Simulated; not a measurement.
# AlBH (doublet): trial inputs and their diagnosis at scale of all distances = 1.114

3 inputs are run for AlBH (doublet) as typed; the log has to tell whether the result can be used and what must change.

Program: an electronic-structure code, Gaussian basis. Level of theory: the settings change from run to run. These are calculated values, not measurements.

16 further runs of the same task are left out: 1 for a known fault of the program, 12 that didn't finish, 3 set aside as unsound or not needed.

## (1) The system

The geometry derives from a PBE0/def2-TZVP stationary point (not a proven minimum). All distances are scaled together.

3 atoms, charge 0, spin multiplicity 2.

Atoms are counted from 1 here; the program's logs count them from 0.

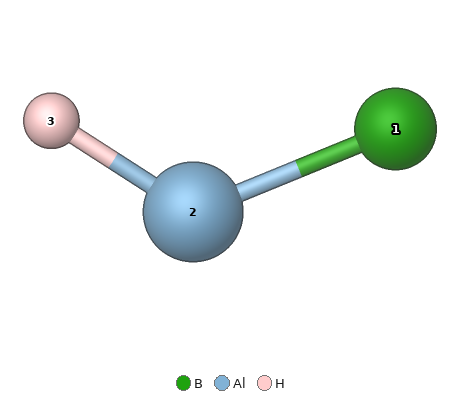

The geometry (boron green, aluminium light blue, hydrogen pink); atoms are numbered from 1 in the order of the file.

## (2) Attempt 1

Input file in.yaml:

```yaml
crystal:
  periodic: [false, false, false]
  atoms:
    - {symbol: B, position_ang: [0.000000, -0.154622, 1.688737]}
    - {symbol: Al, position_ang: [0.000000, 0.107842, -0.609722]}
    - {symbol: H, position_ang: [0.000000, -1.228368, -1.791474]}
basis:
  gaussian: {orbitals: aug-cc-pVDZ}
magnetization: {spin_polarized: false, initial_magnetization: 1}
hamiltonian: {xc: pbe}
correlation: {method: sc_nevpt2, electrons: outside_noble_gas, active_space: {window: {electrons: 3, orbitals: 3}}}
```

On the command line:

```
dft run in.yaml --threads 1 --pin off --events-out ev --progress --plain --max-ram 2393MiB
```

The program printed:

```text
Error: invalid value for `correlation.active_space`: it starts from restricted Hartree–Fock orbitals; set hamiltonian.xc: hf without magnetization.spin_polarized
```

Wall time 0.03 s (1 thread of Arm Neoverse V1, shared host).

What is wrong: The run was refused. An active space is asked on a functional's orbitals. Cure: start from Hartree-Fock.

## (3) Attempt 2

Input file in.yaml:

```yaml
crystal:
  periodic: [false, false, false]
  atoms:
    - {symbol: B, position_ang: [0.000000, -0.154622, 1.688737]}
    - {symbol: Al, position_ang: [0.000000, 0.107842, -0.609722]}
    - {symbol: H, position_ang: [0.000000, -1.228368, -1.791474]}
basis:
  gaussian: {orbitals: STO-3G}
magnetization: {spin_polarized: false, initial_magnetization: 1}
correlation: {method: sc_nevpt2, electrons: outside_noble_gas, active_space: {window: {electrons: 3, orbitals: 3}, places: [1, 2]}}
```

Launched as before.

The program printed:

```text
Error: invalid value for `correlation.active_space`: name one of window, places and ras
```

It took 0.03 s on 1 thread of Arm Neoverse V1, shared host.

What is wrong: The run was refused. The active space is defined twice. To mend it, keep one definition.

## (4) Attempt 3

Input file in.yaml:

```yaml
crystal:
  periodic: [false, false, false]
  atoms:
    - {symbol: B, position_ang: [0.000000, -0.154622, 1.688737]}
    - {symbol: Al, position_ang: [0.000000, 0.107842, -0.609722]}
    - {symbol: H, position_ang: [0.000000, -1.228368, -1.791474]}
basis:
  gaussian: {orbitals: "6-31++G**"}
magnetization: {spin_polarized: false, initial_magnetization: 1}
hamiltonian: {xc: pbe0}
correlation: {method: sc_nevpt2, electrons: all, active_space: {window: {electrons: 3, orbitals: 3}}}
```

The command is unchanged.

The program printed:

```text
Error: invalid value for `correlation.active_space`: it starts from restricted Hartree–Fock orbitals; set hamiltonian.xc: hf without magnetization.spin_polarized
```

Run time: 0.03 s. Hardware: 1 thread of Arm Neoverse V1, shared host.

Diagnosis: The run was refused. An active space is asked on a functional's orbitals. Fix: start from Hartree-Fock.

## (5) How the runs ended

```
attempt                    level    ended                                                cause    time
      1  NEVPT2(3,3)/aug-cc-pVDZ  refused  an active space is asked on a functional's orbitals  0.03 s
      2       NEVPT2(3,3)/STO-3G  refused                    the active space is defined twice  0.03 s
      3    NEVPT2(3,3)/6-31++G**  refused  an active space is asked on a functional's orbitals  0.03 s
```

3 refused.
